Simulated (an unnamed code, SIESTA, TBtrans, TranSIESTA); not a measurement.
# 2 layers of Ca in Na(110), on the host's in-plane sites: electron transport, part 3 of 5

Which level of theory is enough for the transmission of 2 layers of Ca in Na(110), on the host's in-plane sites? The current runs along the third cell vector; the first and last atoms are layers of the leads.

SIESTA 5.4.2, TranSIESTA 5.4.2, TBtrans 5.4.2 and the unnamed code; PBE, numerical atomic orbitals (DZP), PseudoDojo norm-conserving files converted to PSML; other levels are named step by step (the session's first sound run).

So far, transmission at the Fermi level: step 4 (T(E) at 0 V, case PBE, DZP) 0.726; step 5 (unnamed code, PBE, case plane waves) 0.734. Also open channels of the lead: step 4 0.863.

### Step 6. Self-consistent junction, 0 V, case basis SZ

This step: PBE, numerical atomic orbitals (SZ), PseudoDojo norm-conserving files converted to PSML; open system by non-equilibrium Green functions (TranSIESTA 5.4.2).

Changed here: basis SZ. A smaller basis is cheaper as a rule and a larger one more complete; the conductance shows what that is worth. The electrode was run again at this level first.

Input file DEV.fdf:

```
SystemLabel DEV
NumberOfAtoms 14
NumberOfSpecies 2
%block ChemicalSpeciesLabel
  1 11 Na
  2 20 Ca
%endblock ChemicalSpeciesLabel
LatticeConstant 1.0 Ang
%block LatticeVectors
  4.200000 0.000000 0.000000
  2.100000 2.969848 0.000000
  0.000000 0.000000 42.380413
%endblock LatticeVectors
AtomicCoordinatesFormat Ang
%block AtomicCoordinatesAndAtomicSpecies
  0.000000 0.000000 1.484924 1
  2.100000 0.000000 4.454773 1
  0.000000 0.000000 7.424621 1
  2.100000 0.000000 10.394470 1
  0.000000 0.000000 13.364318 1
  2.100000 0.000000 16.334167 1
  0.000000 0.000000 19.504649 2
  2.100000 0.000000 22.875764 2
  0.000000 0.000000 26.046247 1
  2.100000 0.000000 29.016095 1
  0.000000 0.000000 31.985943 1
  2.100000 0.000000 34.955792 1
  0.000000 0.000000 37.925640 1
  2.100000 0.000000 40.895489 1
%endblock AtomicCoordinatesAndAtomicSpecies
XC.Functional GGA
XC.Authors PBE
PAO.BasisSize SZ
PAO.EnergyShift 0.01 Ry
PAO.SplitNorm 0.15
Mesh.Cutoff 300 Ry
ElectronicTemperature 300 K
Spin non-polarized
MaxSCFIterations 200
SCF.MustConverge true
SCF.DM.Tolerance 0.002
SCF.H.Tolerance 0.03 eV
TS.SCF.DM.Tolerance 0.0001
TS.SCF.H.Tolerance 2.205e-04 Ry
SCF.Mixer.Method Pulay
SCF.Mixer.Weight 0.05
SCF.Mixer.History 10
WriteMullikenPop 1
%block kgrid.MonkhorstPack
  6 0 0 0.0
  0 8 0 0.0
  0 0 2 0.0
%endblock kgrid.MonkhorstPack
%block TS.Elecs
  Left
  Right
%endblock TS.Elecs
%block TS.Elec.Left
  HS ELEC.TSHS
  DM-init bulk
  chemical-potential Left
  semi-inf-direction -A3
  electrode-position 1
  bulk true
  Eta 0.0001 eV
  Out-of-core true
  tbt.Out-of-core false
%endblock TS.Elec.Left
%block TS.Elec.Right
  HS ELEC.TSHS
  DM-init bulk
  chemical-potential Right
  semi-inf-direction +A3
  electrode-position end -1
  bulk true
  Eta 0.0001 eV
  Out-of-core true
  tbt.Out-of-core false
%endblock TS.Elec.Right
%block TS.ChemPots
  Left
  Right
%endblock TS.ChemPots
%block TS.ChemPot.Left
  mu V/2
  contour.eq
    begin
      C-Left
      T-Left
    end
%endblock TS.ChemPot.Left
%block TS.Contour.C-Left
  part circle
  from -80.0 eV + V/2 to -10 kT + V/2
  points 40
  method g-legendre
%endblock TS.Contour.C-Left
%block TS.Contour.T-Left
  part tail
  from prev to inf
  points 10
  method g-fermi
%endblock TS.Contour.T-Left
%block TS.ChemPot.Right
  mu -V/2
  contour.eq
    begin
      C-Right
      T-Right
    end
%endblock TS.ChemPot.Right
%block TS.Contour.C-Right
  part circle
  from -80.0 eV - V/2 to -10 kT - V/2
  points 40
  method g-legendre
%endblock TS.Contour.C-Right
%block TS.Contour.T-Right
  part tail
  from prev to inf
  points 10
  method g-fermi
%endblock TS.Contour.T-Right
TS.Elecs.Neglect.Principal true
TS.Contours.Eq.Pole 2.5 eV
%block TS.Contours.nEq
  neq
%endblock TS.Contours.nEq
%block TS.Contour.nEq.neq
  part line
  from -|V|/2 - 5 kT to |V|/2 + 5 kT
  delta 0.02 eV
  method mid-rule
%endblock TS.Contour.nEq.neq
Diag.ParallelOverK true
SaveElectrostaticPotential true
DM.UseSaveDM true
SolutionMethod transiesta
TS.Voltage 0 eV
TS.SCF.dQ.Converge false
TS.Contours.nEq.Eta 0.005 eV
```

Command:

```console
$ OMP_NUM_THREADS=1 mpirun -n 4 siesta DEV.fdf > sz.scf0.out
```

The program printed:

```text
[...]
initatomlists: Number of atoms, orbitals, and projectors:     14    70   132
siesta: k-grid: Number of k-points = 58
ts: Voltage                                         =    0.0000 Volts
Attempting to read DM, EDM from TSDE file... Failed...
Attempting to read DM from file... Failed...
InitMesh: MESH = 40 x 36 x 480 = 691200
[...]
iscf     Eharris(eV)        E_KS(eV)     FreeEng(eV)     dDmax    Ef(eV) dHmax(eV)
[...]
ts-scf:   10   -19897.686529   -19897.693449   -19897.693449  0.000802 -2.572750  0.181485
[...]
ts-scf:   12   -19897.686516   -19897.686811   -19897.686811  0.000216 -2.572750  0.000091
ts-q:    55.905    35.945     0.075    35.945     0.075  0.182E-02
ts-scf:   13   -19897.686727   -19897.686771   -19897.686771  0.000012 -2.572750  0.000147
[...]
SCF Convergence by DM+H criterion
max |DM_out - DM_in|         :     0.0000115032
max |H_out - H_in|      (eV) :     0.0001465406
     Q(TS) - Q(dev)          :     0.0018249440
SCF cycle converged after 13 iterations
Total charge                  [Q]  :    128.00182
Excess charge                [dQ]  :  1.82494E-03
siesta:         Total =  -17010.239950
siesta:         Fermi =      -2.572750
Job completed
```

The open region is not held to a fixed charge; it ends 0.0018 electron over neutrality, which is small.

### Step 7. T(E) at 0 V, case basis SZ

This step: PBE, numerical atomic orbitals (SZ), PseudoDojo norm-conserving files converted to PSML; open system by non-equilibrium Green functions (TBtrans 5.4.2).

Input file TBT.fdf:

```
TS.Voltage 0 eV
%block TBT.k
  12 0 0 0.0
  0 14 0 0.0
  0 0 1 0.0
%endblock TBT.k
%block TBT.Contour.line
  from -1.02 eV to 1.02 eV
  delta 0.04 eV
  method mid-rule
%endblock TBT.Contour.line
TBT.T.Bulk true
TBT.DOS.Gf true
TBT.T.Eig 0
TBT.Elecs.Eta 0.0001 eV
%include DEV.fdf
```

Command:

```console
$ OMP_NUM_THREADS=1 mpirun -n 4 tbtrans TBT.fdf > sz.tbt0.out
```

The program printed:

```text
[set-up: chosen lines alone; mixer, timer, moment and ruler lines and repeats of a warning are left out throughout]
                           *  WELCOME TO TBtrans  *
reinit: Reading from file TBT.fdf
reinit: System Label: DEV
tbt: Number of transport k-points = 86
tbt: Electronic temperature (reference)             =  300.0000 K
tbt: No applied bias
tbt:           >> Electrodes <<
tbt: >> Left
tbt:   Chemical shift                               =    0.000000 eV
tbt:   Electronic temperature                       =  300.000000 K
[...]
tbt:   Electronic temperature                       =  300.000000 K
tbt:   Electrode self-energy imaginary Eta          =  0.1000E-03 eV
ts:              >> TBtrans contour <<
 Left principal cell is perfect!
 Right principal cell is perfect!
Region (6): [A]-device
  [ 5 -- 10 ]
  [ 1 -- 4 ]
  [ 5 -- 6 ]
  [ 11 -- 14 ]
  [ 9 -- 10 ]
Region (4): [TRI] device region
tbt: Estimated file size of DEV.TBT.nc: 1.228 MB
[...]
Currents (ensure entire Fermi function window):
Left -> Right, V [V] / I [A]:  0.00000     V /  0.00000     A
Left -> Right, V [V] / P [W]:  0.00000     V /  0.00000     W
```

One spin. Table of transmission by energy, zero at the Fermi level:

| energy (eV) | transmission |
| --- | --- |
| -1.000 | 0.273 |
| -0.920 | 0.276 |
| -0.800 | 0.280 |
| -0.720 | 0.282 |
| -0.600 | 0.284 |
| -0.560 | 0.284 |
| -0.520 | 0.284 |
| -0.400 | 0.282 |
| -0.320 | 0.279 |
| -0.200 | 0.275 |
| -0.120 | 0.271 |
| 0.000 | 0.265 |
| 0.120 | 0.258 |
| 0.200 | 0.252 |
| 0.320 | 0.243 |
| 0.400 | 0.236 |
| 0.480 | 0.230 |
| 0.600 | 0.221 |
| 0.720 | 0.211 |
| 0.800 | 0.205 |
| 0.880 | 0.199 |
| 1.000 | 0.191 |

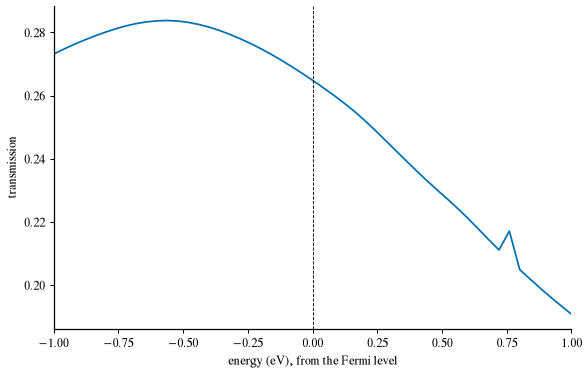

Transmission against energy.

The conductance is 0.265 G0, 0.36 times that of the case PBE, DZP. The thermopower is positive, since T(E) falls through the Fermi level. By hand: Mott's formula S = −(π²k²T/3e) d ln T/dE has the factor 7.33 µV/K × eV at 300 K; T(−0.05 eV) = 0.2676 and T(+0.05 eV) = 0.2620 give a slope of -0.211 per eV and S ≈ 1.55 µV/K, against 1.55 from the full integral. Per area that is a resistance of 0.00608 Ω µm², or 4.23 fΩ m² once the contact resistance of the lead's 0.8725 channels (thermal mean) is taken off.

### Step 8. The junction at zero bias, case basis TZP, energy shift 0.002 Ry

This step: PBE, numerical atomic orbitals (TZP), PseudoDojo norm-conserving files converted to PSML; open system by non-equilibrium Green functions (TranSIESTA 5.4.2).

Changed here: basis TZP, energy shift 0.002 Ry. A smaller basis is cheaper as a rule and a larger one more complete; the conductance shows what that is worth. The electrode was run again at this level first.

Edit DEV.fdf of step 6 so:

```diff
@@ -32,4 +32,4 @@
 XC.Authors PBE
-PAO.BasisSize SZ
-PAO.EnergyShift 0.01 Ry
+PAO.BasisSize TZP
+PAO.EnergyShift 0.002 Ry
 PAO.SplitNorm 0.15
```

Command:

```console
$ OMP_NUM_THREADS=1 mpirun -n 4 siesta DEV.fdf > long.scf0.out
```

The program printed:

```text
[...]
initatomlists: Number of atoms, orbitals, and projectors:     14   140   132
siesta: k-grid: Number of k-points = 58
ts: Voltage                                         =    0.0000 Volts
Attempting to read DM, EDM from TSDE file... Failed...
Attempting to read DM from file... Failed...
InitMesh: MESH = 40 x 36 x 480 = 691200
[...]
iscf     Eharris(eV)        E_KS(eV)     FreeEng(eV)     dDmax    Ef(eV) dHmax(eV)
[...]
ts-scf:  157   -19849.013972   -19849.012205   -19849.012205  0.000591 -3.978553  0.004124
[...]
ts-scf:  159   -19849.013418   -19849.013542   -19849.013542  0.000120 -3.978553  0.001497
ts-q:    55.678    35.654     0.334    35.654     0.334 -0.200E-03
ts-scf:  160   -19849.013037   -19849.013291   -19849.013291  0.000073 -3.978553  0.000440
[...]
SCF Convergence by DM+H criterion
max |DM_out - DM_in|         :     0.0000733463
max |H_out - H_in|      (eV) :     0.0004399965
     Q(TS) - Q(dev)          :    -0.0001996167
SCF cycle converged after 160 iterations
Total charge                  [Q]  :    127.99980
Excess charge                [dQ]  : -1.99617E-04
siesta:         Total =  -17030.385547
siesta:         Fermi =      -3.978553
Job completed
```

The open region is not held to a fixed charge; it ends 2.0e-4 electron under neutrality, which is small.

### Step 9. Transmission at zero bias, case basis TZP, energy shift 0.002 Ry

This step: PBE, numerical atomic orbitals (TZP), PseudoDojo norm-conserving files converted to PSML; open system by non-equilibrium Green functions (TBtrans 5.4.2).

TBT.fdf is that of step 7.

Command:

```console
$ OMP_NUM_THREADS=1 mpirun -n 4 tbtrans TBT.fdf > long.tbt0.out
```

The program printed:

```text
[set-up: chosen lines alone; mixer, timer, moment and ruler lines and repeats of a warning are left out throughout]
                           *  WELCOME TO TBtrans  *
reinit: Reading from file TBT.fdf
reinit: System Label: DEV
tbt: Number of transport k-points = 86
tbt: Electronic temperature (reference)             =  300.0000 K
tbt: No applied bias
tbt:           >> Electrodes <<
tbt: >> Left
tbt:   Chemical shift                               =    0.000000 eV
tbt:   Electronic temperature                       =  300.000000 K
[...]
tbt:   Chemical shift                               =    0.000000 eV
tbt:   Electronic temperature                       =  300.000000 K
tbt:   Electrode self-energy imaginary Eta          =  0.1000E-03 eV
ts:              >> TBtrans contour <<
 Left principal cell is perfect!
 Right principal cell is perfect!
Region (6): [A]-device
  [ 5 -- 10 ]
  [ 1 -- 4 ]
  [ 5 -- 7 ]
  [ 11 -- 14 ]
  [ 8 -- 10 ]
Region (2): [TRI] device region
tbt: Estimated file size of DEV.TBT.nc: 2.400 MB
[...]
Currents (ensure entire Fermi function window):
Left -> Right, V [V] / I [A]:  0.00000     V /  0.00000     A
Left -> Right, V [V] / P [W]:  0.00000     V /  0.00000     W
```

One spin. The transmission by energy, zero at the Fermi level:

| energy (eV) | transmission |
| --- | --- |
| -1.000 | 0.495 |
| -0.880 | 0.532 |
| -0.760 | 0.560 |
| -0.640 | 0.587 |
| -0.520 | 0.612 |
| -0.400 | 0.647 |
| -0.280 | 0.673 |
| -0.160 | 0.692 |
| -0.040 | 0.721 |
| 0.000 | 0.731 |
| 0.040 | 0.749 |
| 0.160 | 0.779 |
| 0.280 | 0.765 |
| 0.400 | 0.793 |
| 0.520 | 0.804 |
| 0.640 | 0.803 |
| 0.680 | 0.808 |
| 0.760 | 0.791 |
| 0.880 | 0.754 |
| 1.000 | 0.677 |

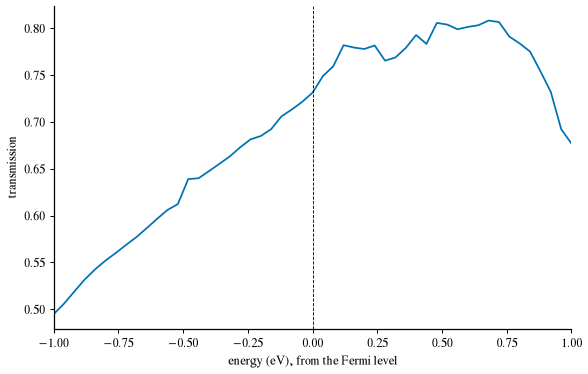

Transmission against energy.

The conductance is 0.734 G0, 0.93 % over that of the case PBE, DZP. By hand: Mott's formula S = −(π²k²T/3e) d ln T/dE has the factor 7.33 µV/K × eV at 300 K; T(−0.05 eV) = 0.7194 and T(+0.05 eV) = 0.7515 give a slope of 0.437 per eV and S ≈ -3.21 µV/K, against -3.05 from the full integral. Per area that is a resistance of 0.00219 Ω µm², or 0.324 fΩ m² once the contact resistance of the lead's 0.8617 channels (thermal mean) is taken off.

### Step 10. Self-consistent junction, 0 V, case basis TZP

This step: PBE, numerical atomic orbitals (TZP), PseudoDojo norm-conserving files converted to PSML; open system by non-equilibrium Green functions (TranSIESTA 5.4.2).

Changed here: basis TZP. A smaller basis is cheaper as a rule and a larger one more complete; the conductance shows what that is worth. The electrode was run again at this level first.

Edit DEV.fdf of step 8 so:

```diff
@@ -33,3 +33,3 @@
 PAO.BasisSize TZP
-PAO.EnergyShift 0.002 Ry
+PAO.EnergyShift 0.01 Ry
 PAO.SplitNorm 0.15
```

Command:

```console
$ OMP_NUM_THREADS=1 mpirun -n 4 siesta DEV.fdf > tzp.scf0.out
```

The program printed:

```text
[...]
initatomlists: Number of atoms, orbitals, and projectors:     14   140   132
siesta: k-grid: Number of k-points = 58
ts: Voltage                                         =    0.0000 Volts
Attempting to read DM, EDM from TSDE file... Failed...
Attempting to read DM from file... Failed...
InitMesh: MESH = 40 x 36 x 480 = 691200
[...]
iscf     Eharris(eV)        E_KS(eV)     FreeEng(eV)     dDmax    Ef(eV) dHmax(eV)
[...]
ts-scf:   25   -19854.705855   -19854.704251   -19854.704251  0.000081 -3.432322  0.006974
[...]
ts-scf:   27   -19854.695114   -19854.701444   -19854.701444  0.000115 -3.432322  0.000341
ts-q:    55.859    35.855     0.143    35.855     0.143 -0.752E-04
ts-scf:   28   -19854.701618   -19854.701527   -19854.701527  0.000009 -3.432322  0.000708
[...]
SCF Convergence by DM+H criterion
max |DM_out - DM_in|         :     0.0000094287
max |H_out - H_in|      (eV) :     0.0007079823
     Q(TS) - Q(dev)          :    -0.0000751675
SCF cycle converged after 28 iterations
Total charge                  [Q]  :    127.99992
Excess charge                [dQ]  : -7.51675E-05
siesta:         Total =  -17023.376962
siesta:         Fermi =      -3.432322
Job completed
```

The open region is not held to a fixed charge; it ends 7.5e-5 electron under neutrality, which is small.

### Step 11. Transmission at zero bias, case basis TZP

This step: PBE, numerical atomic orbitals (TZP), PseudoDojo norm-conserving files converted to PSML; open system by non-equilibrium Green functions (TBtrans 5.4.2).

TBT.fdf is that of step 9.

Command:

```console
$ OMP_NUM_THREADS=1 mpirun -n 4 tbtrans TBT.fdf > tzp.tbt0.out
```

The program printed:

```text
[set-up: chosen lines alone; mixer, timer, moment and ruler lines and repeats of a warning are left out throughout]
                           *  WELCOME TO TBtrans  *
reinit: Reading from file TBT.fdf
reinit: System Label: DEV
tbt: Number of transport k-points = 86
tbt: Electronic temperature (reference)             =  300.0000 K
tbt: No applied bias
tbt:           >> Electrodes <<
tbt: >> Left
tbt:   Chemical shift                               =    0.000000 eV
tbt:   Electronic temperature                       =  300.000000 K
[...]
tbt:   Chemical shift                               =    0.000000 eV
tbt:   Electronic temperature                       =  300.000000 K
tbt:   Electrode self-energy imaginary Eta          =  0.1000E-03 eV
ts:              >> TBtrans contour <<
 Left principal cell is perfect!
 Right principal cell is perfect!
Region (6): [A]-device
  [ 5 -- 10 ]
  [ 1 -- 4 ]
  [ 5 -- 6 ]
  [ 11 -- 14 ]
  [ 9 -- 10 ]
Region (4): [TRI] device region
tbt: Estimated file size of DEV.TBT.nc: 2.399 MB
[...]
Currents (ensure entire Fermi function window):
Left -> Right, V [V] / I [A]:  0.00000     V /  0.00000     A
Left -> Right, V [V] / P [W]:  0.00000     V /  0.00000     W
```

One spin. Transmission against energy, zero at the Fermi level:

| energy (eV) | transmission |
| --- | --- |
| -1.000 | 0.492 |
| -0.880 | 0.529 |
| -0.760 | 0.559 |
| -0.640 | 0.586 |
| -0.520 | 0.613 |
| -0.400 | 0.646 |
| -0.280 | 0.673 |
| -0.160 | 0.693 |
| -0.040 | 0.722 |
| 0.000 | 0.732 |
| 0.040 | 0.749 |
| 0.160 | 0.778 |
| 0.280 | 0.770 |
| 0.400 | 0.798 |
| 0.520 | 0.800 |
| 0.640 | 0.814 |
| 0.720 | 0.815 |
| 0.760 | 0.800 |
| 0.880 | 0.758 |
| 1.000 | 0.677 |

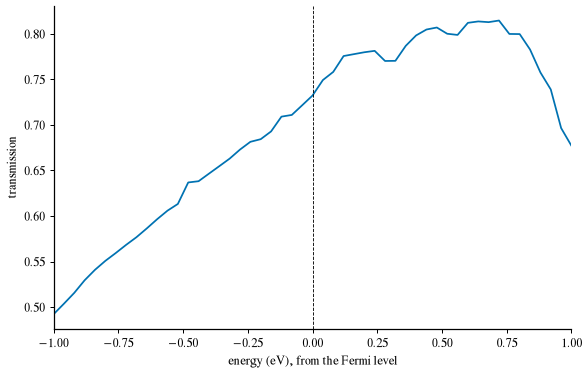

Transmission against energy.

The conductance is 0.734 G0, 0.95 % over that of the case PBE, DZP. Per area that is a resistance of 0.00219 Ω µm², or 0.318 fΩ m² once the contact resistance of the lead's 0.8591 channels (thermal mean) is taken off.

### Step 12. The junction at zero bias, case periodic cell

This step: PBE, numerical atomic orbitals (DZP), PseudoDojo norm-conserving files converted to PSML; periodic run of the junction (SIESTA 5.4.2).

Changed here: periodic cell. A periodic run needs no contour and no self-energies in its cycle; at zero bias it agrees with the open one where the leads screen well.

Edit DEV.fdf of step 10 so:

```diff
@@ -32,3 +32,3 @@
 XC.Authors PBE
-PAO.BasisSize TZP
+PAO.BasisSize DZP
 PAO.EnergyShift 0.01 Ry
@@ -40,6 +40,4 @@
 SCF.MustConverge true
-SCF.DM.Tolerance 0.002
-SCF.H.Tolerance 0.03 eV
-TS.SCF.DM.Tolerance 0.0001
-TS.SCF.H.Tolerance 2.205e-04 Ry
+SCF.DM.Tolerance 0.0001
+SCF.H.Tolerance 0.001 eV
 SCF.Mixer.Method Pulay
@@ -137,5 +135,3 @@
 DM.UseSaveDM true
-SolutionMethod transiesta
-TS.Voltage 0 eV
-TS.SCF.dQ.Converge false
-TS.Contours.nEq.Eta 0.005 eV
+SolutionMethod diagon
+TS.HS.Save true
```

Command:

```console
$ OMP_NUM_THREADS=1 mpirun -n 4 siesta DEV.fdf > periodic.scf0.out
```

The program printed:

```text
[...]
initatomlists: Number of atoms, orbitals, and projectors:     14   126   132
siesta: k-grid: Number of k-points = 58
Attempting to read DM from file... Failed...
InitMesh: MESH = 40 x 36 x 480 = 691200
[...]
iscf     Eharris(eV)        E_KS(eV)     FreeEng(eV)     dDmax    Ef(eV) dHmax(eV)
[...]
scf:   20   -17023.039173   -17023.039028   -17023.060720  0.001067 -3.204252  0.042895
   scf:   21   -17023.039080   -17023.039064   -17023.060744  0.000378 -3.204281  0.004707
   scf:   22   -17023.039069   -17023.039066   -17023.060744  0.000084 -3.204302  0.001704
   scf:   23   -17023.039066   -17023.039066   -17023.060745  0.000013 -3.204307  0.000271
[...]
SCF Convergence by DM+H criterion
max |DM_out - DM_in|         :     0.0000129016
max |H_out - H_in|      (eV) :     0.0002713892
SCF cycle converged after 23 iterations
siesta:         Total =  -17023.039066
siesta:         Fermi =      -3.204307
Job completed
```

Counted from each run's Fermi level, the end layer's on-site energies lie 0.010 eV from those of the bulk electrode, a small step on average.

(Continued in part 4 of 5.)

[Logs are printed without paths, hosts, clocks, repeated set-up lines and the standing remarks that a program may print on its own settings, such as how far it seeks lower states.]

[Hosts, paths, dates, database ids (printed as entryN), source tags and the programs' standing remarks are cut or masked in the printed files.]

[The hand estimate by Mott's formula is printed only where it lies within 25 % of the full integral.]
